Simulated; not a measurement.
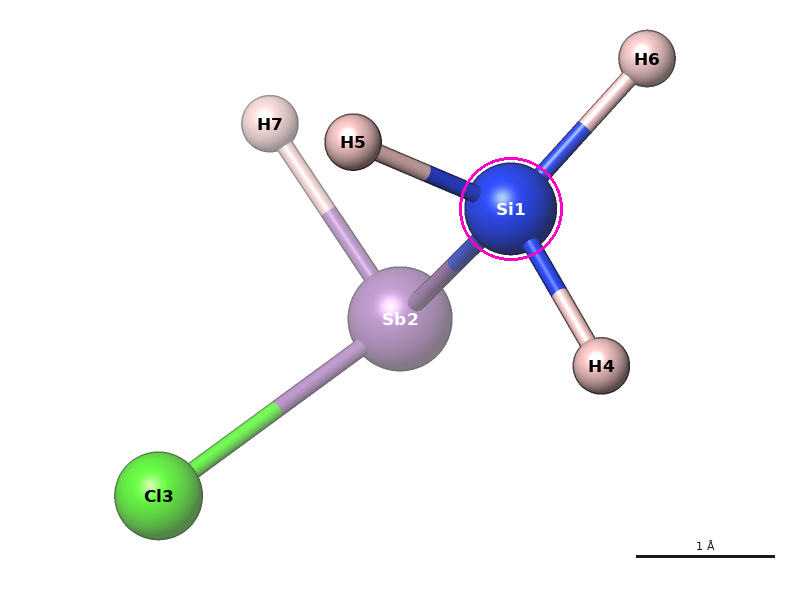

Orthographic view. Distant atoms are faded towards the background colour. The geometry was computed by an optimisation with PBE0-D4/def2-TZVP.

Which atoms are bonded to the circled atom?

The circled atom is Si1; it is bonded to Sb2, H4, H5, H6.

Of Si1 and Sb2, which is nearer the viewer?

Si1; the bond to Sb2 points away from the viewer, so it looks shorter than its 2.58 Å.

Which two atoms are farthest apart in space?

Cl3 and H6, 4.92 Å.

Run time: the PBE0-D4/def2-TZVP relaxation behind this (7 atoms in its input) needed 8 s of wall time on 4 threads of AMD EPYC 9R45. The host was shared with other jobs. The program was a development build.
